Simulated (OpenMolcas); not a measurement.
# Single-point calculation, with input and output: S$_{2}$F$_{2}$ (charge +1)

The run: single-point calculation of S$_{2}$F$_{2}$ (Thio-thionyl fluoride), charge +1, multiplicity 2. Method and program: HF/STO-3G, UHF (OpenMolcas 26.06).

The geometry is that of the parent species in another charge or spin state. The geometry comes from this level: PBE0-D4/def2-TZVP.

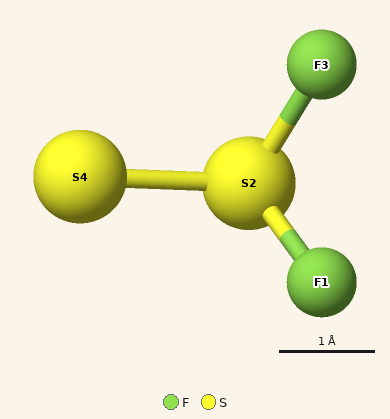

Figure 1. The structure (ball-and-stick view, seen on its broad side; atoms are numbered from 1 in the order of the input).

Input:
```
>>> EXPORT MOLCAS_PRINT=2

&GATEWAY
  BASLIB=$CurrDir
  COORD
  4
  angstrom
  F        0.734930       0.336790       1.199050
  S       -0.480890      -0.090070       0.240730
  F        0.313460      -1.382440      -0.286190
  S       -0.567510       1.135710      -1.153590
  BASIS=STO-3G
  GROUP=NoSym

&SEWARD

&SCF
  UHF
  CHARGE=1
  SPIN=2
  SCRAMBLE=0.25
  PRORBITALS=1 1
```

Machine: 1 thread of Arm Neoverse V2, 24 GiB of memory available, shared host.

Command:
```bash
export MOLCAS_MEM=1860
pymolcas step1.inp > step1.log
```

The program's output:
```
--- Start Module: gateway ---

                                              &GATEWAY

                       available to each process: 1.9 GB of memory, 1 thread

 Basis Set     1 Label: F.STO-3G
 Basis set is read from library:.
 basistype.tbl is not found

 Basis Set     2 Label: S.STO-3G
 Basis set is read from library:.
 basistype.tbl is not found

 Basis Set     3 Label: F.STO-3G
 Basis set is read from library:.
 basistype.tbl is not found

 Basis Set     4 Label: S.STO-3G
 Basis set is read from library:.
 basistype.tbl is not found

++    Symmetry information:
      ---------------------

                    Character Table for C1

                             E
                    a        1  x, y, xy, Rz, z, xz, Ry, yz, Rx, I
--

++    Basis set information:
      ----------------------

      Basis set label: F.STO-3G.........

      Electronic valence basis set:
      ------------------
      Associated Effective Charge   9.000000 au
      Associated Actual Charge      9.000000 au
      Nuclear Model: Point charge

      Shell  nPrim  nBasis  Cartesian Spherical Contaminant
         s       6       2        X
         p       3       1        X

      Basis set label: S.STO-3G.........

      Electronic valence basis set:
      ------------------
      Associated Effective Charge  16.000000 au
      Associated Actual Charge     16.000000 au
      Nuclear Model: Point charge

      Shell  nPrim  nBasis  Cartesian Spherical Contaminant
         s       9       3        X
         p       6       2        X

      Basis set label: F.STO-3G.........

      Electronic valence basis set:
      ------------------
      Associated Effective Charge   9.000000 au
      Associated Actual Charge      9.000000 au
      Nuclear Model: Point charge

      Shell  nPrim  nBasis  Cartesian Spherical Contaminant
         s       6       2        X
         p       3       1        X

      Basis set label: S.STO-3G.........

      Electronic valence basis set:
      ------------------
      Associated Effective Charge  16.000000 au
      Associated Actual Charge     16.000000 au
      Nuclear Model: Point charge

      Shell  nPrim  nBasis  Cartesian Spherical Contaminant
         s       9       3        X
         p       6       2        X
--

++    Molecular structure info:
      -------------------------

                    ************************************************
                    **** Cartesian Coordinates / bohr, angstrom ****
                    ************************************************

     Center  Label                x              y              z                     x              y              z
        1      F1               1.388816       0.636441       2.265876              0.734930       0.336790       1.199050
        2      S2              -0.908750      -0.170208       0.454914             -0.480890      -0.090070       0.240730
        3      F3               0.592354      -2.612433      -0.540821              0.313460      -1.382440      -0.286190
        4      S4              -1.072438       2.146181      -2.179969             -0.567510       1.135710      -1.153590

                    ***************************************
                    *    InterNuclear Distances / bohr    *
                    ***************************************

               1 F1            2 S2            3 F3            4 S4
    1 F1       0.000000
    2 S2       3.034647        0.000000
    3 F3       4.366587        3.034677        0.000000
    4 S4       5.301191        3.512130        5.301202        0.000000

                    *******************************************
                    *    InterNuclear Distances / angstrom    *
                    *******************************************

               1 F1            2 S2            3 F3            4 S4
    1 F1       0.000000
    2 S2       1.605866        0.000000
    3 F3       2.310698        1.605882        0.000000
    4 S4       2.805270        1.858539        2.805275        0.000000
--

            Nuclear Potential Energy            240.67104165 au

--- Stop Module: gateway /rc=_RC_ALL_IS_WELL_ ---

--- Start Module: seward ---

                                              &SEWARD

                       available to each process: 1.9 GB of memory, 1 thread

               SEWARD will generate:
                  Multipole Moment integrals up to order  2
                  Kinetic Energy integrals
                  Nuclear Attraction integrals (point charge)
                  One-Electron Hamiltonian integrals
                  Velocity integrals
                  Orbital angular momentum around ( -0.2521   0.2515  -0.2195 )
                  Velocity quadrupole around ( -0.2521   0.2515  -0.2195 )
                  Two-Electron Repulsion integrals

                   Integrals are discarded if absolute value <: 1.00E-14
                   Integral cutoff threshold is set to       <: 1.00E-16

            Nuclear Potential Energy            240.67104165 au

      Basis set specifications :
      Symmetry species         a
      Basis functions           28

--- Stop Module: seward /rc=_RC_ALL_IS_WELL_ ---

--- Start Module: scf ---

                                                &SCF

                       available to each process: 1.9 GB of memory, 1 thread

++    Input section:
      --------------

      Header of the integral files:

      Cartesian coordinates in angstrom:
      -----------------------------------------------------
      No.  Label        X            Y            Z
      -----------------------------------------------------
       1   F1         0.73493000   0.33679000   1.19905000
       2   S2        -0.48089000  -0.09007000   0.24073000
       3   F3         0.31346000  -1.38244000  -0.28619000
       4   S4        -0.56751000   1.13571000  -1.15359000
      -----------------------------------------------------
      Nuclear repulsion energy =  240.67104165
--

++    Orbital specifications:
      -----------------------

      Symmetry species               1
                                     a
      Frozen orbitals                0
      Start temperature = 0.500
      End temperature   = 0.010
      Temperature Factor= 0.460
      Deleted orbitals               0
      Total number of orbitals      28
      Number of basis functions     28
--

      Molecular charge                           1.000

++    Optimization specifications:
      ----------------------------

      SCF Algorithm: Conventional USCF
      D(i)-D(i-1) density differences are used
      Number of density matrices in core                 5
      Maximum number of NDDO SCF iterations            400
      Maximum number of HF SCF iterations              400
      Threshold for SCF energy change             1.00E-09
      Threshold for density matrix                1.00E-04
      Threshold for Fock matrix                   1.50E-04
      Threshold for linear dependence             1.00E-09
      Threshold at which DIIS is turned on        1.50E-01
      Maximum depth in the DIIS procedure                5
      Maximum depth in the BFGS Hessian update          30
      Threshold at which QNR/C2DIIS is turned on  7.50E-02
      Threshold for Norm(delta) (QNR/C2DIIS)      1.00E-03
      All orbitals punched on: UHFORB
--

      Input vectors read from INPORB
      Orbital file label: *Guess orbitals
      Start orbitals are scrambled in order to introduce symmetry breaking

++ Convergence information
                               UHF SCF        iterations: Energy and convergence statistics

Iter     Tot. SCF        One-elec.       Two-elec.     Energy      Max Dij or  Max Fij      DNorm      TNorm      AccCon     Time
         Energy          Energy          Energy        Change      Delta Norm                                                in Sec.
   1  -978.821978632 -1835.155764811   615.662744526   0.00E+00    9.72E-02*   7.11E+00*    1.16E+01   1.40E+02   None         0.
   2  -979.600742678 -1832.347313097   612.075528765  -7.79E-01*   3.14E-01*   4.37E-01*    4.27E+00   1.39E+02   EDIIS        0.
   3  -981.241068257 -1832.653518717   610.741408807  -1.64E+00*   2.23E-01*   1.08E-01*    4.55E+00   1.39E+02   EDIIS        0.
   4  -981.793907447 -1831.116918912   608.651969812  -5.53E-01*   2.66E-01*   1.47E-01*    2.17E+00   1.39E+02   EDIIS        0.
   5  -982.012930661 -1832.208569488   609.524597174  -2.19E-01*   2.32E-01*   1.06E-01*    1.52E+00   1.39E+02   EDIIS        0.
   6  -982.055172619 -1831.635467962   608.909253690  -4.22E-02*   5.48E-02*   4.34E-02*    9.45E-01   1.39E+02   EDIIS        0.
   7  -982.059891237 -1831.754358102   609.023425212  -4.72E-03*   2.12E-02*   8.75E-03*    2.71E-01   1.39E+02   EDIIS        0.

       Fermi aufbau procedure completed!
      nOcc(alpha)=   25
      nOcc(beta) =   24

   8  -982.061215802 -1831.729849885   608.997592430  -1.32E-03*   2.20E-02*   1.67E-02*    1.25E-01   1.39E+02   c2DIIS       0.
   9  -982.062371273 -1831.746927551   609.013514625  -1.16E-03*   1.83E-02*   2.00E-03*    8.15E-02   1.39E+02   QNRc2DIIS    0.
  10  -982.062475013 -1831.733010769   608.999494103  -1.04E-04*   4.20E-02*   1.79E-03*    3.49E-02   1.39E+02   QNRc2DIIS    0.
  11  -982.062590693 -1831.730897706   608.997265359  -1.16E-04*   1.31E-02*   1.07E-03*    7.84E-02   1.39E+02   QNRc2DIIS    0.
  12  -982.062610150 -1831.731654601   608.998002798  -1.95E-05*   2.04E-02*   8.73E-04*    2.35E-02   1.39E+02   QNRc2DIIS    0.
  13  -982.062630511 -1831.735492052   609.001819888  -2.04E-05*   5.23E-03*   6.15E-04*    3.59E-02   1.39E+02   QNRc2DIIS    0.
  14  -982.062633103 -1831.735918224   609.002243468  -2.59E-06*   3.88E-02*   5.77E-04*    8.78E-03   1.39E+02   QNRc2DIIS    0.
  15  -982.062649823 -1831.736119446   609.002427970  -1.67E-05*   9.55E-03*   2.48E-04*    6.42E-02   1.39E+02   QNRc2DIIS    0.
  16  -982.062651911 -1831.735745315   609.002051751  -2.09E-06*   1.60E-02*   2.16E-04*    1.58E-02   1.39E+02   QNRc2DIIS    0.
  17  -982.062655928 -1831.735437406   609.001739824  -4.02E-06*   9.29E-03*   1.98E-04*    2.69E-02   1.39E+02   QNRc2DIIS    0.
  18  -982.062657595 -1831.735518370   609.001819121  -1.67E-06*   7.16E-03*   1.70E-04*    1.58E-02   1.39E+02   QNRc2DIIS    0.
  19  -982.062658706 -1831.735550795   609.001850435  -1.11E-06*   5.32E-04    3.24E-05     1.26E-02   1.39E+02   QNRc2DIIS    0.
  20  -982.062658742 -1831.735502999   609.001802604  -3.52E-08*   9.54E-04    2.84E-05     9.53E-04   1.39E+02   QNRc2DIIS    0.
  21  -982.062658786 -1831.735457446   609.001757007  -4.42E-08*   2.71E-04    1.42E-05     1.72E-03   1.39E+02   QNRc2DIIS    0.
  22  -982.062658793 -1831.735445342   609.001744896  -7.13E-09*   3.40E-04    9.69E-06     4.91E-04   1.39E+02   QNRc2DIIS    0.
  23  -982.062658799 -1831.735452681   609.001752229  -6.24E-09*   4.26E-05    3.77E-06     6.24E-04   1.39E+02   QNRc2DIIS    0.
  24  -982.062658799 -1831.735452021   609.001751569  -2.89E-10    7.37E-06    3.41E-06     7.96E-05   1.39E+02   QNRc2DIIS    0.

       Convergence after  24 Iterations
--

 *****************************************************************************************************************************
 *                                             SCF/KS-DFT Program, Final results                                             *
 *                                                       Final Results                                                       *
 *****************************************************************************************************************************

::    Total SCF energy                               -982.0626587995
      One-electron energy                           -1831.7354520213
      Two-electron energy                             609.0017515685
      Nuclear repulsion energy                        240.6710416533
      Kinetic energy (interpolated)                   969.0264970624
      Virial theorem                                    1.0134528434
      Total spin, S(S+1)                                0.7593484450
      Total spin, S                                     0.5046633491
      Max non-diagonal density matrix element           0.0000029964
      Max non-diagonal Fock matrix element              0.0000024342

      All orbitals with orbital energies smaller than  E(LUMO)+0.5 are printed

++    Molecular orbitals:
      -------------------

      Title: UHF orbitals (alpha)

      Molecular orbitals for symmetry species 1: a

          Orbital            1         2         3         4         5         6         7         8         9        10
          Energy          -91.3949  -91.1288  -26.3123  -26.3122   -9.2639   -9.0308   -6.8968   -6.8937   -6.8902   -6.6767
          Occ. No.          1.0000    1.0000    1.0000    1.0000    1.0000    1.0000    1.0000    1.0000    1.0000    1.0000

          Orbital           11        12        13        14        15        16        17        18        19        20
          Energy           -6.6597   -6.6506   -1.8749   -1.8131   -1.3821   -1.0997   -0.9097   -0.9078   -0.8879   -0.8279
          Occ. No.          1.0000    1.0000    1.0000    1.0000    1.0000    1.0000    1.0000    1.0000    1.0000    1.0000

          Orbital           21        22        23        24        25        26        27        28
          Energy           -0.7901   -0.7885   -0.7067   -0.6355   -0.6195   -0.0127    0.0495    0.0828
          Occ. No.          1.0000    1.0000    1.0000    1.0000    1.0000    0.0000    0.0000    0.0000

--

      All orbitals with orbital energies smaller than  E(LUMO)+0.5 are printed

++    Molecular orbitals:
      -------------------

      Title: UHF orbitals (beta)

      Molecular orbitals for symmetry species 1: a

          Orbital            1         2         3         4         5         6         7         8         9        10
          Energy          -91.3960  -91.1196  -26.3106  -26.3104   -9.2654   -9.0176   -6.8992   -6.8969   -6.8924   -6.6532
          Occ. No.          1.0000    1.0000    1.0000    1.0000    1.0000    1.0000    1.0000    1.0000    1.0000    1.0000

          Orbital           11        12        13        14        15        16        17        18        19        20
          Energy           -6.6452   -6.6264   -1.8664   -1.8024   -1.3470   -1.0460   -0.9036   -0.8944   -0.8652   -0.8254
          Occ. No.          1.0000    1.0000    1.0000    1.0000    1.0000    1.0000    1.0000    1.0000    1.0000    1.0000

          Orbital           21        22        23        24        25        26        27        28
          Energy           -0.7833   -0.7563   -0.6712   -0.5838   -0.1398    0.0020    0.0762    0.1133
          Occ. No.          1.0000    1.0000    1.0000    1.0000    0.0000    0.0000    0.0000    0.0000

--

++    Molecular charges:
      ------------------

      Mulliken charges per centre and basis function type
      ---------------------------------------------------

                            F1                      S2                      F3                      S4
                     alpha        beta       alpha        beta       alpha        beta       alpha        beta
      1s           1.9899      1.9918      2.8777      2.8749      1.9899      1.9918      2.9881      2.9759
      2px          0.7623      0.7094      1.6348      1.6893      0.8883      0.8615      1.9781      1.0670
      2pz          0.8485      0.8364      1.5523      1.5856      0.9523      0.9440      1.6517      1.5964
      2py          0.9637      0.9607      1.4770      1.5207      0.7339      0.7010      1.7115      1.6936
      Total        4.5644      4.4983      7.5418      7.6706      4.5644      4.4983      8.3294      7.3329
      Total              9.0627                 15.2124                  9.0627                 15.6622

      Charge           -0.0627                  0.7876                 -0.0627                  0.3378

      Total electronic charge=   49.000000

      Total            charge=    1.000000
--

++    Molecular orbitals:
      -------------------

      Title: Natural orbitals

      Molecular orbitals for symmetry species 1: a

          Orbital            1         2         3         4         5         6         7         8         9        10
          Energy          -91.3954  -91.1242  -26.3115  -26.3113   -9.2647   -9.0240   -6.8979   -6.8953   -6.8914   -6.6514
          Occ. No.          2.0000    2.0000    2.0000    2.0000    2.0000    2.0000    2.0000    2.0000    2.0000    2.0000

          Orbital           11        12        13        14        15        16        17        18        19        20
          Energy           -6.6559   -6.6479   -1.8596   -1.8014   -1.1440   -0.8851   -0.8335   -0.8718   -0.8278   -0.8182
          Occ. No.          2.0000    2.0000    2.0000    2.0000    2.0000    2.0000    2.0000    2.0000    2.0000    2.0000

          Orbital           21        22        23        24        25        26        27        28
          Energy           -0.6091   -1.1374   -0.8666   -0.8066   -0.3983    0.0833   -0.0061    0.0726
          Occ. No.          2.0000    1.9993    1.9984    1.9977    1.0000    0.0023    0.0016    0.0007

--

++    Molecular properties:
      ---------------------

      Charge (e):
                      =    1.0000
      Dipole Moment (debye):
      Origin of the operator (angstrom)=   -0.1334    0.1331   -0.1162
                   X= -1.1585E+00               Y=  6.3449E-01               Z= -4.0570E-01           Total=  1.3818E+00
      Center of Charge (angstrom)
                     X=   -0.37462142               Y=    0.26517106               Z=   -0.20064117
      Quadrupole Moment (debye*angstrom):
      Origin of the operator (angstrom)=   -0.1334    0.1331   -0.1162
                  XX= -2.7227E+01              XY= -6.2547E-01              XZ=  3.5161E-01              YY= -2.6999E+01
                  YZ= -1.6050E+00              ZZ= -2.6781E+01
      In traceless form (debye*angstrom)
                  XX= -3.3703E-01              XY= -9.3821E-01              XZ=  5.2741E-01              YY=  4.9091E-03
                  YZ= -2.4075E+00              ZZ=  3.3212E-01
--

--- Stop Module: scf /rc=_RC_ALL_IS_WELL_ ---

.##################.
.# Happy landing! #.
.##################.

    Timing: Wall=1.58 User=1.28 System=0.29
```

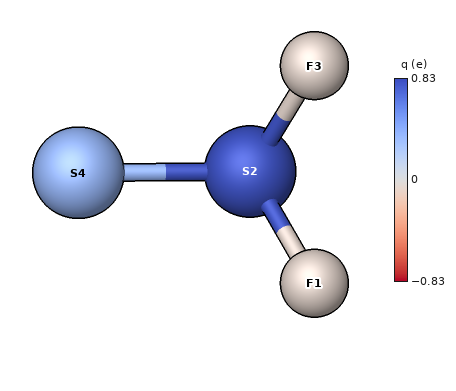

Figure 2. Mulliken charges, as the colour of each atom (ball-and-stick view, seen at a tilt; atoms are numbered from 1 in the order of the input). By element: F −0.06 and S +0.34 to +0.79 e.

Key numbers:

```csv
quantity,value
outcome,converged
total energy,−982.062659 hartree
basis functions,28
⟨S²⟩,0.759
wall time,1.8 s
peak memory,0.37 GiB
```
